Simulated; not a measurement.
# Generalised stacking fault on (112) of a Nb-Li solid solution (54 atoms): cheaper and dearer calculations compared, part 3 of 3

Aim: see how far forces, energy and pressure of generalised stacking fault on (112) of a Nb-Li solid solution (54 atoms) move when the settings change, and what each change costs. A setting counts as converged where the r.m.s. difference of forces stays under 1 % of the r.m.s. force.

Kohn-Sham DFT, PBE, PAW (set soft_2), plane waves.

The cell: 30 Nb and 24 Li. The cell is under 6 Å thick along one periodic direction. The host structure and its lattice constant were typed by rule, without a check against the phase diagram.

So far. Step 7 (Functional BLYP): Forces differ from the reference by 78 meV/Å r.m.s., 16 % of their size; the pressure by +2.5 GPa. Step 8 (Cutoff 300 eV): Forces differ from the reference by 1.1 meV/Å r.m.s., 0.24 % of their size, well within a tolerance of 1 %; the energy by +19 meV/atom. The setting is coarser than the default on purpose.

**9. Γ point alone**

Dropping to Γ tests how far the cell itself samples the zone.

File input.yaml:

```yaml
crystal:
  lattice:
    - [8.82021, 0.0, 0.0]
    - [0.0, 4.80111, 0.0]
    - [2.45008, 0.0, 25.14732]
  atoms:
    [... the 54 atom lines of step 2 ...]
kpoints:
  mp_grid: { grid: [1, 1, 1] }
hamiltonian:
  xc: pbe
scf:
  occupations: { method: fermi_dirac, width: 0.1 }
output:
  forces: true
  stress: true
  populations: true
  dos:
    method: { smearing: { sigma: 0.1 } }
    de: 0.1
    projected: { site_lists: { Li: [Li], Nb: [Nb] } }
  eigenvalues: true
```

Started as:

```
> dft run input.yaml --threads 4 --pin off --max-ram 8192MiB --backend cpu --events-out ev --progress --plain --runs-dir out
```

Numbers of over 12 decimals in the logs are rounded to 6 here.

What it wrote:

```text
[...]
Crystal: 54 atoms, lattice volume = 1064.908 Å³
Basis set: ecut = 420 eV, 20741 PW (Γ), exchange–correlation on 120×72×360 points (8 copies of the dense FFT grid, shifted against one another)
Bands: 285, of which v1, the nominal top of the filled ones, is band 231 counted from 1 (230 counted from 0)
Symmetry: 1 space group operations
[...]
k-points: 1
[...]
SCF iter   1: F=—  HF=-141465.282689 eV  |F-HF|=—  |Δ(HF+E_count)|=         —  Δρ=1.86e-2  dr2=6.64e1  ethr=1.77e-3  ⟨swp⟩=13.0  Hψ=1305  notcnv=0
[...]
SCF iter  10: F=-141464.094978 eV  HF=-141464.094978 eV  |F-HF|=5.01e-8  |Δ(HF+E_count)|=   1.85e-8  Δρ=1.21e-6  dr2=6.48e-8  ethr=2.16e-11  ⟨swp⟩=8.0  Hψ=978  notcnv=0
SCF 1 converged in 10 iterations: F = -141464.094978 eV  dr2 = 6.48e-8
[...]
SCF converged after 10 iterations
Free energy (F): -141464.094978 eV
[...]
Internal energy: -141462.040885 eV  (E = F + TS)
E sigma→0 (E₀):  -141463.067932 eV
Entropy (-TS):   -2.054093 eV (-38.039 meV/atom)
Fermi energy:    9.259303 eV
[...]
--- Forces (eV/Å), atoms counted from 1 ---
  atom   1  Nb    -0.40236903     0.05192762    -2.12067076
  atom   2  Nb     0.04209421    -0.00466638     0.74693055
  atom   3  Li    -0.25970530    -0.05787598     0.20048341
  atom   4  Nb    -0.44096276     0.06212833    -0.82720254
  atom   5  Nb     0.63607552    -0.05361080     2.19264065
  atom   6  Li     0.23598114    -0.00334794    -0.14671441
  atom   7  Li    -0.37547620    -0.03766027    -0.27234018
  atom   8  Li     0.49373213     0.00248055    -0.32020078
  atom   9  Nb     1.57781459     0.02501013    -1.53548344
  atom  10  Nb    -1.87235735    -0.01100040    -0.56308299
  atom  11  Li    -0.12552375    -0.00040591     0.02285292
  atom  12  Li     0.10042341     0.00802271    -0.21900712
  atom  13  Nb    -0.63802391     0.02030871     0.37699938
  atom  14  Nb     2.11631307    -0.00638223    -1.78741075
[...]
atom  53  Li    -0.29007667    -0.01385493     0.28351054
  atom  54  Li     0.23500673    -0.00154218     0.14927178
  max |Σ_I F_I| component: 1.40e-4 eV/Å
--- Stress (GPa, compression-positive) ---
       -9.468139       0.033858       4.402938
        0.033858     -22.284035       0.045815
        4.402938       0.045815      -5.328234
  P = ⅓ Tr σ = -12.3601 GPa (-123.601 kbar)
--- Band table (eV) ---
[...]
--- Löwdin populations: 54 sites ---
  site symbol       q [e]
     0     Nb     13.0307
     1     Nb     13.2124
     2     Li      2.6463
[...]
53     Li      2.6241
  spilling = 0.008149 (of n_electrons = 462.000000)
```

Wall time 8.6 s (4 threads of Intel Xeon Platinum 8259CL at 2.50GHz (Skylake/Cascade Lake), shared host); peak memory 1.3 GiB; 31 s of CPU time.

Forces differ from the reference by 630 meV/Å r.m.s., 132 % of their size, far over a tolerance of 1 %; the energy by -204 meV/atom and the pressure by -2.1 GPa. The setting is coarser than the default on purpose.

**10. The ladder side by side**

Each row is set against the plane-wave reference (Kohn-Sham DFT, PBE, PAW (set soft_2), plane waves; r.m.s. force component 0.476 eV/Å). Energies are set beside the reference only for runs with its functional, potentials and electron count. The program adds a Pulay correction for the finite basis to its stress, so pressure follows the cutoff otherwise than in a code without one. Times are for 4 threads of Intel Xeon Platinum 8259CL at 2.50GHz (Skylake/Cascade Lake), shared host. The reference's time includes Bader charges, the DOS and grids, which some other runs skip.

```
                     run  Δ force, r.m.s. (meV/Å)  share of r.m.s. force (%)  Δ energy (meV/atom)  Δ pressure (GPa)  cycles     time  host memory (GiB)
               reference                        -                          -                    -                 -       9  3.9 min                4.6
           cutoff 250 eV                     19.7                       4.15                  195            -0.179       9     31 s                2.5
        spin polarised §                    0.015                     0.0032                    0                 0      46  6.2 min                6.6
           accuracy high                    0.007                     0.0015                    0                 0      11     68 s                4.7
support functions medium                     0.93                      0.196               -0.567            0.0152      18  2.7 min                2.1
         functional BLYP                     78.2                       16.4                    -              2.47      10     64 s                4.5
           cutoff 300 eV                     1.12                      0.236                 19.2           -0.0128       9     37 s                3.0
           Γ point alone                      630                        132                 -204             -2.10      10    8.6 s                1.3
```

§ No starting moments were typed, so this run doesn't test for magnetism.

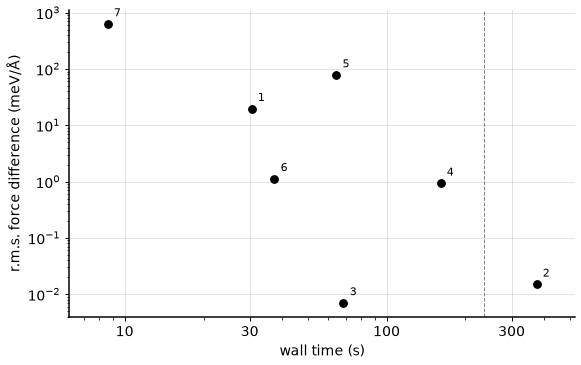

Force difference from the reference against wall time; the dashed line marks the reference's time. Points: 1 cutoff 250 eV; 2 spin polarised; 3 accuracy high; 4 support functions medium; 5 functional BLYP; 6 cutoff 300 eV; 7 Γ point alone.

**11. The reference in detail**

The comparisons rest on this run, so its electronic structure is set out here.

Length of the force by element:

```
element  coordination  atoms  mean length of the force (eV/Å)  spread   least   most
     Li           all     24                            0.218  0.0903  0.0842  0.434
     Nb           all     30                            0.856   0.667   0.122   2.41
```

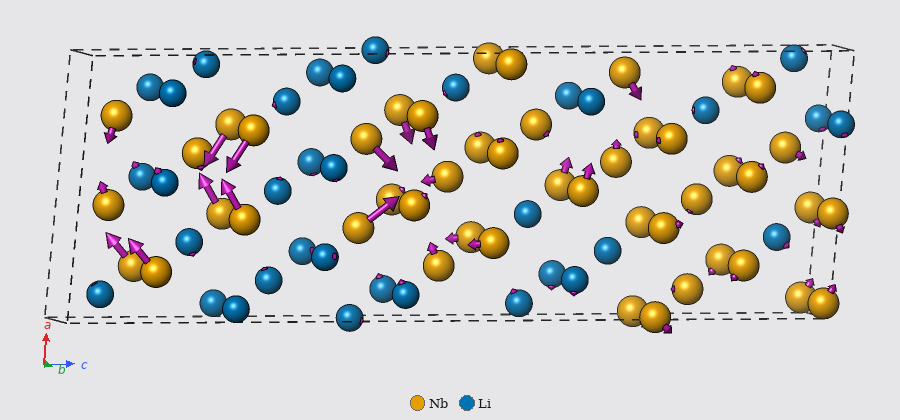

Forces as arrows; the longest in the cell is 2.41 eV/Å. Some periodic images of atoms are drawn too.

Bader charges by element:

| element | coordination | atoms | mean Bader charge (e) | spread | least | most |
| --- | --- | --- | --- | --- | --- | --- |
| Li | all | 24 | 0.808 | 0.0061 | 0.792 | 0.819 |
| Nb | all | 30 | -0.647 | 0.514 | -1.96 | 0.0922 |

States in the cell by windows of 1 eV, zero at the Fermi level; the larger projections on atomic orbitals stand beside the total:

```csv
from (eV),to (eV),total,Nb d,Nb s,Li s
-10,-6,0.0,0.0,0.0,0.0
-6,-5,0.2,0.0,0.2,0.0
-5,-4,3.6,0.1,2.8,0.7
-4,-3,9.7,1.4,6.0,2.1
-3,-2,34.2,21.2,8.3,4.1
-2,-1,57.7,47.6,4.3,4.6
-1,0,69.0,59.0,3.3,3.7
0,1,54.5,43.5,2.9,3.0
```

The curve was stored every 0.10 eV, coarse against its broadening of 0.08 eV, so these counts are rough.

The stored curve holds about 174 of the 462 electrons; the rest, give or take the few that broadening carries across the Fermi level, lie in deeper levels below its range.

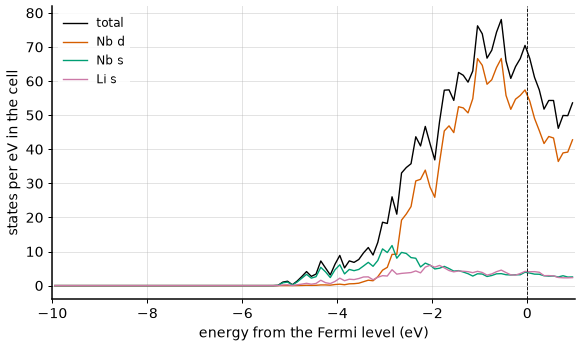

Total and projected density of states, with the broadening of the input.

The levels nearest the highest filled one (over half full), pooled over k-points and spins:

```
level less the highest filled one (eV)  occupation
                               -0.0135        1.09
                               -0.0124        1.08
                               -0.0078        1.06
                               -0.0048        1.04
                               -0.0025        1.03
                                     0        1.02
                                0.0117       0.963
                                0.0155       0.944
                                0.0174       0.934
                                0.0213       0.915
                                  0.03       0.872
                                0.0317       0.863
```

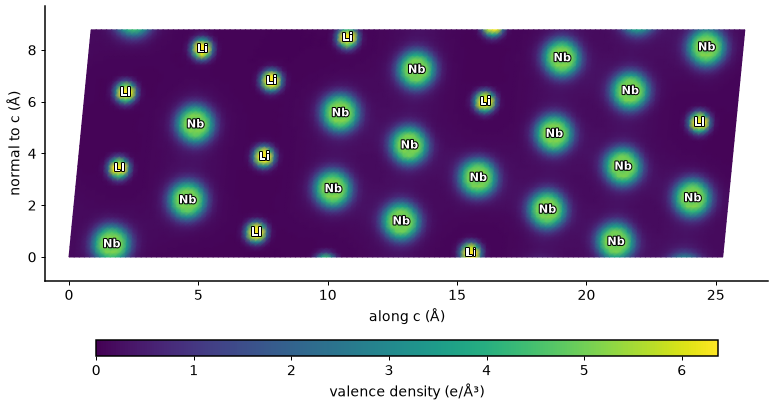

Valence density in the ca plane at fractional y = 0.000, with atoms of Nb and Li within 0.2 Å of it. It is the smooth field of the valence electrons, not physical close to the nuclei. The map starts off the cell's origin, so that atoms lie inside it.

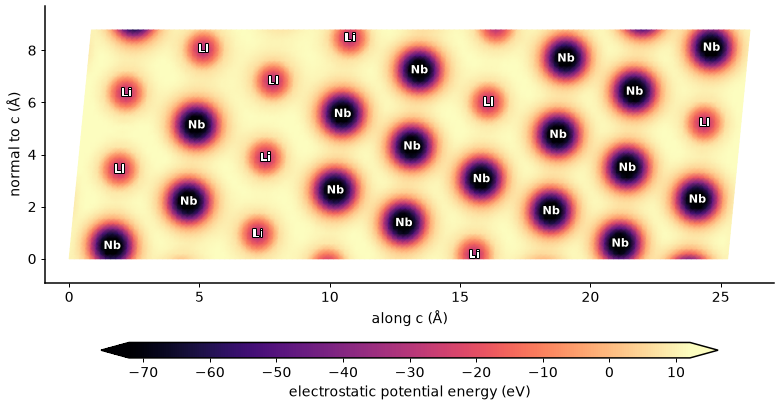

Electrostatic potential energy in the ca plane at fractional y = 0.000, with atoms of Nb and Li within 0.2 Å of it. With pseudopotentials it is smooth inside the atoms' cores, unlike the true potential. The map starts off the cell's origin, so that atoms lie inside it.

Mean Bader charges: Li +0.81, Nb -0.65 e. Within 0.4 eV of the Fermi level the largest share is Nb d (88 % of the projected weight).

**12. Local order**

These statistics describe the geometry on which the runs were made.

Density 4.61 g/cm³, 19.72 Å³ an atom.

Pair distribution functions g(r), in bins of 0.2 Å:

```
r (Å)  total  Nb-Nb  Nb-Li  Li-Li
 2.80   0.11   0.23   0.07   0.00
 3.00   7.00   6.65   7.30   6.65
 3.20   0.05   0.00   0.06   0.14
 3.40   4.05   4.43   3.53   4.76
 3.60   0.00   0.00   0.00   0.00
 3.80   0.12   0.13   0.17   0.00
 4.00   0.00   0.00   0.00   0.00
 4.20   0.00   0.00   0.00   0.00
 4.40   0.09   0.19   0.00   0.15
 4.60   0.00   0.00   0.00   0.00
 4.80   3.70   4.53   2.66   5.02
 5.00   0.21   0.15   0.28   0.12
 5.20   0.02   0.00   0.04   0.00
 5.40   0.10   0.00   0.21   0.00
 5.60   5.46   5.30   5.68   5.21
 5.80   1.82   1.92   1.70   2.01
 6.00   0.26   0.34   0.18   0.33
 6.20   0.12   0.12   0.12   0.12
 6.40   0.00   0.00   0.00   0.00
 6.60   0.05   0.04   0.04   0.07
 6.80   0.90   0.90   0.93   0.83
 7.00   0.04   0.04   0.05   0.00
 7.20   0.14   0.00   0.28   0.00
 7.40   3.09   3.15   3.03   3.17
 7.60   3.17   3.13   3.18   3.19
 7.80   0.20   0.20   0.23   0.12
```

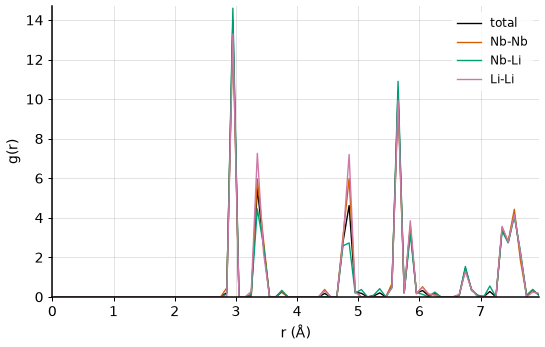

Pair distribution functions.

The surroundings of Nb23, which bears the longest force, nearest first, numbered as they follow in the input and with coordinates relative to it.

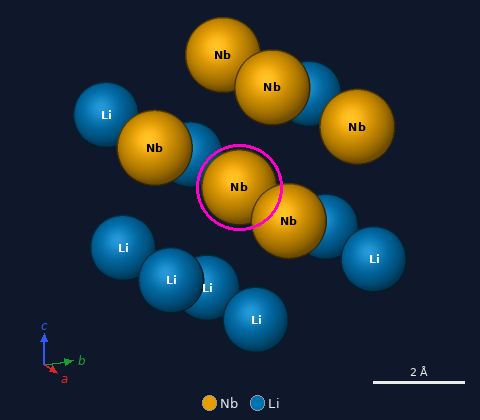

The atoms of the table, within 3.4 Å (arrows a, b, c point along x, y, z); some may hide others; the central atom is ringed.

| atom | x | y | z | distance (Å) | Fx | Fy | Fz (eV/Å) |
| --- | --- | --- | --- | --- | --- | --- | --- |
| Nb23 | 0.00 | 0.00 | 0.00 | 0.00 | 1.64 | 0.08 | 1.76 |
| Li20 | -0.99 | -2.36 | -1.40 | 2.92 | 0.02 | -0.07 | 0.15 |
| Nb26 | 0.97 | -2.38 | 1.39 | 2.92 | 0.23 | 0.00 | 0.21 |
| Nb22 | 2.94 | 0.02 | -0.02 | 2.94 | -1.31 | -0.02 | 1.55 |
| Nb29 | -0.99 | 0.01 | 2.77 | 2.94 | 0.71 | 0.03 | -0.34 |
| Li17 | 0.97 | 0.01 | -2.78 | 2.95 | 0.23 | 0.02 | 0.01 |
| Nb26 | 0.97 | 2.42 | 1.39 | 2.95 | 0.23 | 0.00 | 0.21 |
| Li24 | -2.96 | 0.01 | -0.01 | 2.96 | -0.04 | 0.01 | 0.24 |
| Li20 | -0.99 | 2.44 | -1.40 | 2.98 | 0.02 | -0.07 | 0.15 |
| Li19 | 1.95 | -2.39 | -1.39 | 3.38 | -0.20 | 0.00 | 0.06 |
| Li27 | -1.98 | -2.37 | 1.39 | 3.39 | 0.31 | -0.05 | -0.13 |
| Nb28 | 1.94 | 0.02 | 2.78 | 3.39 | -0.25 | -0.02 | -0.87 |
| Li19 | 1.95 | 2.42 | -1.39 | 3.40 | -0.20 | 0.00 | 0.06 |
| Li27 | -1.98 | 2.43 | 1.39 | 3.43 | 0.31 | -0.05 | -0.13 |
| Li18 | -1.98 | 0.02 | -2.80 | 3.43 | 0.19 | 0.00 | -0.09 |

**13. Outcome**

```yaml
free_energy_per_atom: -2619.5018 eV/atom
density: 4.606 g/cm³
pressure: -10.26 GPa
r_m_s_force_component: 0.4759 eV/Å
wall_time_of_the_8_dft_runs: 16 min
```

What this shows: Tightening the reference moves its forces by 0.0015 % with the preset high at the same cutoff, within the tolerance. No finished run tests a higher cutoff or a denser k-mesh on its own, so convergence there is open, and in a cell without a clear gap sampling can be the largest error. Of the other numerical variants, support functions medium (0.20 %) and cutoff 300 eV (0.24 %) stay within 1 % of the reference; cutoff 250 eV (4.1 %) and Γ point alone (132 %) lie over 1 %. The change to functional BLYP moves the forces by 78 meV/Å r.m.s. (16 %). Left aside here: spin polarised (0.015 meV/Å). Differences between support functions and plane waves include what basis error the plane-wave run still has.

145 levels are partly filled, by over 2 % (on the run's k-points), as in a metal.

Caveats: In the spin-polarised runs the search for a state of lower energy was switched off. The geometry was built by rule, was displaced at random and isn't relaxed at this level: its force components are 0.48 eV/Å r.m.s. The pressure of -10 GPa says that the cell would shrink at this level of theory.

[Logs are printed without paths, hosts, clocks, repeated set-up lines and the standing remarks that a program may print on its own settings, such as how far it seeks lower states.]

[Hosts, paths, dates, database ids (printed as entryN), source tags and the programs' standing remarks are cut or masked in the printed files.]
